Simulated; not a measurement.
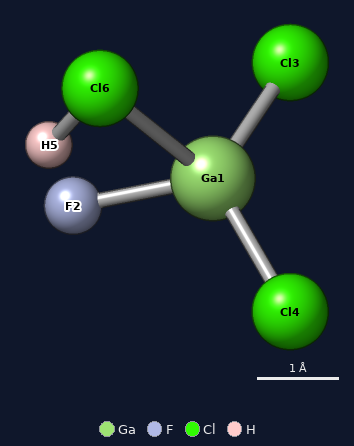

*The structure as given in the input (ball-and-stick view, seen at a tilt; atoms are numbered from 1 in the order of the input). Sticks mark near contacts.*

Bond lengths as drawn: Cl–Ga 2.12 to 2.45 Å, Cl–H 1.41 Å and F–Ga 1.85 Å.

**Molecular dynamics of GaHCl₃F (part 1 of 4)**

- system: GaHCl₃F
- method: RKS PBE0/def2-SVP

It belongs to a series of runs on one base structure; here: dynamics from the highest image of the converged band. Figures and captions count atoms from 1; the log counts them from 0 in places.

**The input**
```yaml
crystal:
  periodic: [false, false, false]
  atoms:
    - { symbol: Ga, position_ang: [-0.21661, -0.562244, 0.145931] }
    - { symbol: F, position_ang: [-1.028097, 0.951692, -0.541518] }
    - { symbol: Cl, position_ang: [0.08518, -2.091548, -1.29269] }
    - { symbol: Cl, position_ang: [-0.649415, -0.902055, 2.194525] }
    - { symbol: H, position_ang: [0.251424, 1.483815, -0.452731] }
    - { symbol: Cl, position_ang: [1.557518, 1.120242, -0.053518] }
basis:
  gaussian: { orbitals: def2-SVP }
hamiltonian:
  xc: pbe0
md:
  timestep: 0.5
  n_steps: 200
  ensemble: nve
  temperature: 100.0
  initial_velocities: maxwell_boltzmann
  seed: 8583
```

Hardware: 2 threads of Intel Xeon (Sapphire Rapids), 16 GiB of memory available, shared host.

Run as:
```bash
dft run input.yaml --threads 2 --pin off --max-ram 3072MiB --backend cpu --events-out ev --progress --plain --runs-dir out
```

**Output**
```
Engine: dft, x86_64-unknown-linux-gnu
Functional definition: PBE0
  parameter a = 0.25
  parameter kappa = 0.804
  parameter beta = 0.06672455060314922
  exchange = (1 - a)*pbe_x(kappa = kappa, mu = beta*pi^2/3) + a*exact_x
  correlation = pbe_c(beta = beta)
1032 factors; integrals over basis functions are off by at most 4.4e-4 eV
mean field evaluation 1: about -92639.0435 eV, gradient 3.7e1 eV
mean field evaluation 2: about -92635.4331 eV, gradient 6.2e1 eV
mean field evaluation 4: about -92641.3102 eV, gradient 1.9e0 eV
mean field evaluation 8: about -92641.3221 eV, gradient 5.6e-2 eV
mean field -92641.32211270 eV, -3404.5057930983 hartree, gradient 3.1e-5 eV, S^2 0.000000; 0 other end points of the search recorded, 0 dependent functions left out
the calculation of the forces begins
reference -92641.32213948 eV, -3404.5057940823 hartree; 46, 46 occupied and 59, 59 virtual orbitals, 1032 factors
md step     0: t =     0.00 fs  T =   100.0 K  F+E_penalty+E_count = -92641.32211270 eV  E_kin = 0.051704 eV  conserved = -92641.27040870 eV  (24 SCF iters)
these checks for a lower state are left out or cut short: starts, cluster_reference, orbital_swaps, neighbouring_geometries, increment
1032 factors; integrals over basis functions are off by at most 4.4e-4 eV
mean field evaluation 16: about -92641.3149 eV, gradient 1.9e-1 eV
mean field -92641.32206046 eV, -3404.5057911786 hartree, gradient 1.1e-5 eV, S^2 0.000000; 0 other end points of the search recorded, 0 dependent functions left out
the calculation of the forces begins
reference -92641.32208724 eV, -3404.5057921627 hartree; 46, 46 occupied and 59, 59 virtual orbitals, 1032 factors
md step     1: t =     0.50 fs  T =    99.9 K  F+E_penalty+E_count = -92641.32206046 eV  E_kin = 0.051652 eV  conserved = -92641.27040874 eV  (23 SCF iters)
[... from here on the SCF iterations and repeated set-up lines of each step are left out, up to the last step ...]
md step     2: t =     1.00 fs  T =    99.6 K  F+E_penalty+E_count = -92641.32188358 eV  E_kin = 0.051475 eV  conserved = -92641.27040868 eV  (22 SCF iters)
md step     3: t =     1.50 fs  T =    99.0 K  F+E_penalty+E_count = -92641.32158334 eV  E_kin = 0.051175 eV  conserved = -92641.27040850 eV  (23 SCF iters)
md step     4: t =     2.00 fs  T =    98.2 K  F+E_penalty+E_count = -92641.32116285 eV  E_kin = 0.050755 eV  conserved = -92641.27040822 eV  (22 SCF iters)
md step     5: t =     2.50 fs  T =    97.1 K  F+E_penalty+E_count = -92641.32062691 eV  E_kin = 0.050219 eV  conserved = -92641.27040782 eV  (22 SCF iters)
md step     6: t =     3.00 fs  T =    95.9 K  F+E_penalty+E_count = -92641.31998207 eV  E_kin = 0.049575 eV  conserved = -92641.27040733 eV  (23 SCF iters)
md step     7: t =     3.50 fs  T =    94.4 K  F+E_penalty+E_count = -92641.31923639 eV  E_kin = 0.048830 eV  conserved = -92641.27040675 eV  (22 SCF iters)
md step     8: t =     4.00 fs  T =    92.8 K  F+E_penalty+E_count = -92641.31839931 eV  E_kin = 0.047993 eV  conserved = -92641.27040610 eV  (23 SCF iters)
md step     9: t =     4.50 fs  T =    91.0 K  F+E_penalty+E_count = -92641.31748138 eV  E_kin = 0.047076 eV  conserved = -92641.27040538 eV  (22 SCF iters)
md step    10: t =     5.00 fs  T =    89.1 K  F+E_penalty+E_count = -92641.31649404 eV  E_kin = 0.046089 eV  conserved = -92641.27040464 eV  (22 SCF iters)
md step    11: t =     5.50 fs  T =    87.1 K  F+E_penalty+E_count = -92641.31544934 eV  E_kin = 0.045045 eV  conserved = -92641.27040397 eV  (22 SCF iters)
md step    12: t =     6.00 fs  T =    85.0 K  F+E_penalty+E_count = -92641.31435937 eV  E_kin = 0.043956 eV  conserved = -92641.27040324 eV  (19 SCF iters)
md step    13: t =     6.50 fs  T =    82.8 K  F+E_penalty+E_count = -92641.31323654 eV  E_kin = 0.042834 eV  conserved = -92641.27040255 eV  (19 SCF iters)
md step    14: t =     7.00 fs  T =    80.6 K  F+E_penalty+E_count = -92641.31209296 eV  E_kin = 0.041691 eV  conserved = -92641.27040188 eV  (20 SCF iters)
md step    15: t =     7.50 fs  T =    78.4 K  F+E_penalty+E_count = -92641.31094038 eV  E_kin = 0.040539 eV  conserved = -92641.27040123 eV  (19 SCF iters)
md step    16: t =     8.00 fs  T =    76.2 K  F+E_penalty+E_count = -92641.30978999 eV  E_kin = 0.039389 eV  conserved = -92641.27040061 eV  (19 SCF iters)
md step    17: t =     8.50 fs  T =    74.0 K  F+E_penalty+E_count = -92641.30865242 eV  E_kin = 0.038252 eV  conserved = -92641.27040002 eV  (19 SCF iters)
md step    18: t =     9.00 fs  T =    71.8 K  F+E_penalty+E_count = -92641.30753759 eV  E_kin = 0.037138 eV  conserved = -92641.27039948 eV  (19 SCF iters)
md step    19: t =     9.50 fs  T =    69.7 K  F+E_penalty+E_count = -92641.30645478 eV  E_kin = 0.036056 eV  conserved = -92641.27039897 eV  (19 SCF iters)
md step    20: t =    10.00 fs  T =    67.7 K  F+E_penalty+E_count = -92641.30541261 eV  E_kin = 0.035014 eV  conserved = -92641.27039849 eV  (19 SCF iters)
md step    21: t =    10.50 fs  T =    65.8 K  F+E_penalty+E_count = -92641.30441904 eV  E_kin = 0.034021 eV  conserved = -92641.27039806 eV  (19 SCF iters)
md step    22: t =    11.00 fs  T =    64.0 K  F+E_penalty+E_count = -92641.30348142 eV  E_kin = 0.033084 eV  conserved = -92641.27039765 eV  (25 SCF iters)
md step    23: t =    11.50 fs  T =    62.3 K  F+E_penalty+E_count = -92641.30260653 eV  E_kin = 0.032209 eV  conserved = -92641.27039729 eV  (19 SCF iters)
md step    24: t =    12.00 fs  T =    60.7 K  F+E_penalty+E_count = -92641.30180053 eV  E_kin = 0.031404 eV  conserved = -92641.27039696 eV  (19 SCF iters)
md step    25: t =    12.50 fs  T =    59.3 K  F+E_penalty+E_count = -92641.30106894 eV  E_kin = 0.030672 eV  conserved = -92641.27039667 eV  (19 SCF iters)
md step    26: t =    13.00 fs  T =    58.1 K  F+E_penalty+E_count = -92641.30041658 eV  E_kin = 0.030020 eV  conserved = -92641.27039643 eV  (20 SCF iters)
md step    27: t =    13.50 fs  T =    57.0 K  F+E_penalty+E_count = -92641.29984746 eV  E_kin = 0.029451 eV  conserved = -92641.27039626 eV  (19 SCF iters)
md step    28: t =    14.00 fs  T =    56.0 K  F+E_penalty+E_count = -92641.29936471 eV  E_kin = 0.028969 eV  conserved = -92641.27039614 eV  (19 SCF iters)
md step    29: t =    14.50 fs  T =    55.3 K  F+E_penalty+E_count = -92641.29897041 eV  E_kin = 0.028574 eV  conserved = -92641.27039610 eV  (19 SCF iters)
md step    30: t =    15.00 fs  T =    54.7 K  F+E_penalty+E_count = -92641.29866552 eV  E_kin = 0.028269 eV  conserved = -92641.27039614 eV  (20 SCF iters)
md step    31: t =    15.50 fs  T =    54.3 K  F+E_penalty+E_count = -92641.29844978 eV  E_kin = 0.028054 eV  conserved = -92641.27039626 eV  (19 SCF iters)
md step    32: t =    16.00 fs  T =    54.0 K  F+E_penalty+E_count = -92641.29832163 eV  E_kin = 0.027925 eV  conserved = -92641.27039648 eV  (20 SCF iters)
md step    33: t =    16.50 fs  T =    53.9 K  F+E_penalty+E_count = -92641.29827822 eV  E_kin = 0.027881 eV  conserved = -92641.27039677 eV  (19 SCF iters)
md step    34: t =    17.00 fs  T =    54.0 K  F+E_penalty+E_count = -92641.29831513 eV  E_kin = 0.027918 eV  conserved = -92641.27039681 eV  (19 SCF iters)
md step    35: t =    17.50 fs  T =    54.2 K  F+E_penalty+E_count = -92641.29842802 eV  E_kin = 0.028031 eV  conserved = -92641.27039743 eV  (22 SCF iters)
md step    36: t =    18.00 fs  T =    54.6 K  F+E_penalty+E_count = -92641.29860998 eV  E_kin = 0.028212 eV  conserved = -92641.27039787 eV  (22 SCF iters)
md step    37: t =    18.50 fs  T =    55.0 K  F+E_penalty+E_count = -92641.29885431 eV  E_kin = 0.028456 eV  conserved = -92641.27039833 eV  (23 SCF iters)
md step    38: t =    19.00 fs  T =    55.6 K  F+E_penalty+E_count = -92641.29915366 eV  E_kin = 0.028755 eV  conserved = -92641.27039881 eV  (22 SCF iters)
md step    39: t =    19.50 fs  T =    56.3 K  F+E_penalty+E_count = -92641.29950052 eV  E_kin = 0.029101 eV  conserved = -92641.27039927 eV  (22 SCF iters)
md step    40: t =    20.00 fs  T =    57.0 K  F+E_penalty+E_count = -92641.29988756 eV  E_kin = 0.029488 eV  conserved = -92641.27039971 eV  (22 SCF iters)
md step    41: t =    20.50 fs  T =    57.8 K  F+E_penalty+E_count = -92641.30030791 eV  E_kin = 0.029908 eV  conserved = -92641.27040010 eV  (23 SCF iters)
md step    42: t =    21.00 fs  T =    58.7 K  F+E_penalty+E_count = -92641.30075543 eV  E_kin = 0.030355 eV  conserved = -92641.27040043 eV  (22 SCF iters)
md step    43: t =    21.50 fs  T =    59.6 K  F+E_penalty+E_count = -92641.30122481 eV  E_kin = 0.030824 eV  conserved = -92641.27040047 eV  (22 SCF iters)
md step    44: t =    22.00 fs  T =    60.6 K  F+E_penalty+E_count = -92641.30171250 eV  E_kin = 0.031312 eV  conserved = -92641.27040067 eV  (22 SCF iters)
md step    45: t =    22.50 fs  T =    61.5 K  F+E_penalty+E_count = -92641.30221562 eV  E_kin = 0.031815 eV  conserved = -92641.27040075 eV  (22 SCF iters)
md step    46: t =    23.00 fs  T =    62.5 K  F+E_penalty+E_count = -92641.30273287 eV  E_kin = 0.032332 eV  conserved = -92641.27040075 eV  (22 SCF iters)
md step    47: t =    23.50 fs  T =    63.6 K  F+E_penalty+E_count = -92641.30326429 eV  E_kin = 0.032864 eV  conserved = -92641.27040068 eV  (25 SCF iters)
md step    48: t =    24.00 fs  T =    64.6 K  F+E_penalty+E_count = -92641.30381120 eV  E_kin = 0.033411 eV  conserved = -92641.27040053 eV  (22 SCF iters)
md step    49: t =    24.50 fs  T =    65.7 K  F+E_penalty+E_count = -92641.30437593 eV  E_kin = 0.033976 eV  conserved = -92641.27040019 eV  (22 SCF iters)
md step    50: t =    25.00 fs  T =    66.8 K  F+E_penalty+E_count = -92641.30496220 eV  E_kin = 0.034562 eV  conserved = -92641.27039993 eV  (22 SCF iters)
md step    51: t =    25.50 fs  T =    68.0 K  F+E_penalty+E_count = -92641.30557415 eV  E_kin = 0.035175 eV  conserved = -92641.27039963 eV  (23 SCF iters)
md step    52: t =    26.00 fs  T =    69.3 K  F+E_penalty+E_count = -92641.30621666 eV  E_kin = 0.035817 eV  conserved = -92641.27039931 eV  (23 SCF iters)
md step    53: t =    26.50 fs  T =    70.6 K  F+E_penalty+E_count = -92641.30689504 eV  E_kin = 0.036496 eV  conserved = -92641.27039895 eV  (23 SCF iters)
md step    54: t =    27.00 fs  T =    72.0 K  F+E_penalty+E_count = -92641.30761490 eV  E_kin = 0.037216 eV  conserved = -92641.27039861 eV  (23 SCF iters)
md step    55: t =    27.50 fs  T =    73.5 K  F+E_penalty+E_count = -92641.30838197 eV  E_kin = 0.037984 eV  conserved = -92641.27039826 eV  (23 SCF iters)
md step    56: t =    28.00 fs  T =    75.1 K  F+E_penalty+E_count = -92641.30920202 eV  E_kin = 0.038804 eV  conserved = -92641.27039791 eV  (23 SCF iters)
md step    57: t =    28.50 fs  T =    76.8 K  F+E_penalty+E_count = -92641.31008081 eV  E_kin = 0.039683 eV  conserved = -92641.27039757 eV  (23 SCF iters)
md step    58: t =    29.00 fs  T =    78.6 K  F+E_penalty+E_count = -92641.31102415 eV  E_kin = 0.040627 eV  conserved = -92641.27039723 eV  (22 SCF iters)
md step    59: t =    29.50 fs  T =    80.5 K  F+E_penalty+E_count = -92641.31203784 eV  E_kin = 0.041641 eV  conserved = -92641.27039689 eV  (22 SCF iters)
md step    60: t =    30.00 fs  T =    82.6 K  F+E_penalty+E_count = -92641.31312781 eV  E_kin = 0.042731 eV  conserved = -92641.27039655 eV  (22 SCF iters)
md step    61: t =    30.50 fs  T =    84.9 K  F+E_penalty+E_count = -92641.31430022 eV  E_kin = 0.043904 eV  conserved = -92641.27039620 eV  (22 SCF iters)
md step    62: t =    31.00 fs  T =    87.4 K  F+E_penalty+E_count = -92641.31556153 eV  E_kin = 0.045166 eV  conserved = -92641.27039584 eV  (22 SCF iters)
md step    63: t =    31.50 fs  T =    90.0 K  F+E_penalty+E_count = -92641.31691866 eV  E_kin = 0.046523 eV  conserved = -92641.27039546 eV  (22 SCF iters)
md step    64: t =    32.00 fs  T =    92.8 K  F+E_penalty+E_count = -92641.31837888 eV  E_kin = 0.047984 eV  conserved = -92641.27039494 eV  (22 SCF iters)
md step    65: t =    32.50 fs  T =    95.8 K  F+E_penalty+E_count = -92641.31995038 eV  E_kin = 0.049556 eV  conserved = -92641.27039455 eV  (22 SCF iters)
md step    66: t =    33.00 fs  T =    99.1 K  F+E_penalty+E_count = -92641.32164146 eV  E_kin = 0.051247 eV  conserved = -92641.27039415 eV  (22 SCF iters)
md step    67: t =    33.50 fs  T =   102.6 K  F+E_penalty+E_count = -92641.32346091 eV  E_kin = 0.053067 eV  conserved = -92641.27039380 eV  (22 SCF iters)
md step    68: t =    34.00 fs  T =   106.4 K  F+E_penalty+E_count = -92641.32541732 eV  E_kin = 0.055024 eV  conserved = -92641.27039325 eV  (23 SCF iters)
md step    69: t =    34.50 fs  T =   110.5 K  F+E_penalty+E_count = -92641.32751977 eV  E_kin = 0.057127 eV  conserved = -92641.27039305 eV  (27 SCF iters)
md step    70: t =    35.00 fs  T =   114.9 K  F+E_penalty+E_count = -92641.32977564 eV  E_kin = 0.059383 eV  conserved = -92641.27039303 eV  (24 SCF iters)
md step    71: t =    35.50 fs  T =   119.5 K  F+E_penalty+E_count = -92641.33219084 eV  E_kin = 0.061798 eV  conserved = -92641.27039329 eV  (27 SCF iters)
md step    72: t =    36.00 fs  T =   124.5 K  F+E_penalty+E_count = -92641.33476842 eV  E_kin = 0.064375 eV  conserved = -92641.27039390 eV  (27 SCF iters)
md step    73: t =    36.50 fs  T =   129.8 K  F+E_penalty+E_count = -92641.33750732 eV  E_kin = 0.067112 eV  conserved = -92641.27039499 eV  (27 SCF iters)
md step    74: t =    37.00 fs  T =   135.4 K  F+E_penalty+E_count = -92641.34040076 eV  E_kin = 0.070004 eV  conserved = -92641.27039671 eV  (28 SCF iters)
md step    75: t =    37.50 fs  T =   141.3 K  F+E_penalty+E_count = -92641.34343355 eV  E_kin = 0.073035 eV  conserved = -92641.27039840 eV  (27 SCF iters)
md step    76: t =    38.00 fs  T =   147.3 K  F+E_penalty+E_count = -92641.34658359 eV  E_kin = 0.076182 eV  conserved = -92641.27040153 eV  (27 SCF iters)
md step    77: t =    38.50 fs  T =   153.6 K  F+E_penalty+E_count = -92641.34981678 eV  E_kin = 0.079411 eV  conserved = -92641.27040583 eV  (27 SCF iters)
md step    78: t =    39.00 fs  T =   159.9 K  F+E_penalty+E_count = -92641.35308806 eV  E_kin = 0.082677 eV  conserved = -92641.27041100 eV  (27 SCF iters)
md step    79: t =    39.50 fs  T =   166.2 K  F+E_penalty+E_count = -92641.35634292 eV  E_kin = 0.085926 eV  conserved = -92641.27041687 eV  (27 SCF iters)
md step    80: t =    40.00 fs  T =   172.3 K  F+E_penalty+E_count = -92641.35952072 eV  E_kin = 0.089098 eV  conserved = -92641.27042295 eV  (27 SCF iters)
md step    81: t =    40.50 fs  T =   178.2 K  F+E_penalty+E_count = -92641.36256180 eV  E_kin = 0.092133 eV  conserved = -92641.27042842 eV  (28 SCF iters)
md step    82: t =    41.00 fs  T =   183.7 K  F+E_penalty+E_count = -92641.36541865 eV  E_kin = 0.094986 eV  conserved = -92641.27043244 eV  (27 SCF iters)
md step    83: t =    41.50 fs  T =   188.8 K  F+E_penalty+E_count = -92641.36806987 eV  E_kin = 0.097636 eV  conserved = -92641.27043378 eV  (27 SCF iters)
md step    84: t =    42.00 fs  T =   193.6 K  F+E_penalty+E_count = -92641.37053597 eV  E_kin = 0.100105 eV  conserved = -92641.27043123 eV  (27 SCF iters)
md step    85: t =    42.50 fs  T =   198.2 K  F+E_penalty+E_count = -92641.37289319 eV  E_kin = 0.102468 eV  conserved = -92641.27042480 eV  (27 SCF iters)
md step    86: t =    43.00 fs  T =   202.8 K  F+E_penalty+E_count = -92641.37527621 eV  E_kin = 0.104862 eV  conserved = -92641.27041470 eV  (27 SCF iters)
md step    87: t =    43.50 fs  T =   207.8 K  F+E_penalty+E_count = -92641.37786860 eV  E_kin = 0.107466 eV  conserved = -92641.27040280 eV  (27 SCF iters)
md step    88: t =    44.00 fs  T =   213.7 K  F+E_penalty+E_count = -92641.38087270 eV  E_kin = 0.110481 eV  conserved = -92641.27039202 eV  (24 SCF iters)
md step    89: t =    44.50 fs  T =   220.6 K  F+E_penalty+E_count = -92641.38446393 eV  E_kin = 0.114078 eV  conserved = -92641.27038580 eV  (27 SCF iters)
md step    90: t =    45.00 fs  T =   228.9 K  F+E_penalty+E_count = -92641.38873930 eV  E_kin = 0.118352 eV  conserved = -92641.27038692 eV  (27 SCF iters)
md step    91: t =    45.50 fs  T =   238.4 K  F+E_penalty+E_count = -92641.39367727 eV  E_kin = 0.123281 eV  conserved = -92641.27039608 eV  (27 SCF iters)
md step    92: t =    46.00 fs  T =   248.9 K  F+E_penalty+E_count = -92641.39912711 eV  E_kin = 0.128715 eV  conserved = -92641.27041204 eV  (22 SCF iters)
md step    93: t =    46.50 fs  T =   259.9 K  F+E_penalty+E_count = -92641.40483426 eV  E_kin = 0.134403 eV  conserved = -92641.27043091 eV  (22 SCF iters)
md step    94: t =    47.00 fs  T =   270.9 K  F+E_penalty+E_count = -92641.41049999 eV  E_kin = 0.140052 eV  conserved = -92641.27044752 eV  (22 SCF iters)
md step    95: t =    47.50 fs  T =   281.2 K  F+E_penalty+E_count = -92641.41585777 eV  E_kin = 0.145400 eV  conserved = -92641.27045797 eV  (22 SCF iters)
md step    96: t =    48.00 fs  T =   290.7 K  F+E_penalty+E_count = -92641.42074053 eV  E_kin = 0.150281 eV  conserved = -92641.27045929 eV  (22 SCF iters)
md step    97: t =    48.50 fs  T =   299.2 K  F+E_penalty+E_count = -92641.42512498 eV  E_kin = 0.154674 eV  conserved = -92641.27045095 eV  (22 SCF iters)
md step    98: t =    49.00 fs  T =   306.9 K  F+E_penalty+E_count = -92641.42913988 eV  E_kin = 0.158705 eV  conserved = -92641.27043455 eV  (22 SCF iters)
md step    99: t =    49.50 fs  T =   314.5 K  F+E_penalty+E_count = -92641.43304093 eV  E_kin = 0.162628 eV  conserved = -92641.27041331 eV  (22 SCF iters)
md step   100: t =    50.00 fs  T =   322.5 K  F+E_penalty+E_count = -92641.43716053 eV  E_kin = 0.166769 eV  conserved = -92641.27039126 eV  (22 SCF iters)
md step   101: t =    50.50 fs  T =   331.6 K  F+E_penalty+E_count = -92641.44184414 eV  E_kin = 0.171472 eV  conserved = -92641.27037254 eV  (22 SCF iters)
md step   102: t =    51.00 fs  T =   342.4 K  F+E_penalty+E_count = -92641.44738437 eV  E_kin = 0.177023 eV  conserved = -92641.27036087 eV  (23 SCF iters)
md step   103: t =    51.50 fs  T =   355.1 K  F+E_penalty+E_count = -92641.45396228 eV  E_kin = 0.183603 eV  conserved = -92641.27035908 eV  (22 SCF iters)
md step   104: t =    52.00 fs  T =   369.9 K  F+E_penalty+E_count = -92641.46160332 eV  E_kin = 0.191235 eV  conserved = -92641.27036869 eV  (22 SCF iters)
md step   105: t =    52.50 fs  T =   386.4 K  F+E_penalty+E_count = -92641.47015497 eV  E_kin = 0.199765 eV  conserved = -92641.27038951 eV  (26 SCF iters)
md step   106: t =    53.00 fs  T =   404.0 K  F+E_penalty+E_count = -92641.47929291 eV  E_kin = 0.208874 eV  conserved = -92641.27041900 eV  (25 SCF iters)
md step   107: t =    53.50 fs  T =   421.8 K  F+E_penalty+E_count = -92641.48856307 eV  E_kin = 0.218111 eV  conserved = -92641.27045209 eV  (26 SCF iters)
```

Time and hardware: the PBE0/def2-SVP dynamics run behind this (6 atoms in its input) took 7.1 min on 2 threads of Intel Xeon Platinum 8488C (Sapphire Rapids). The machine was shared with other jobs. The program was a development build.
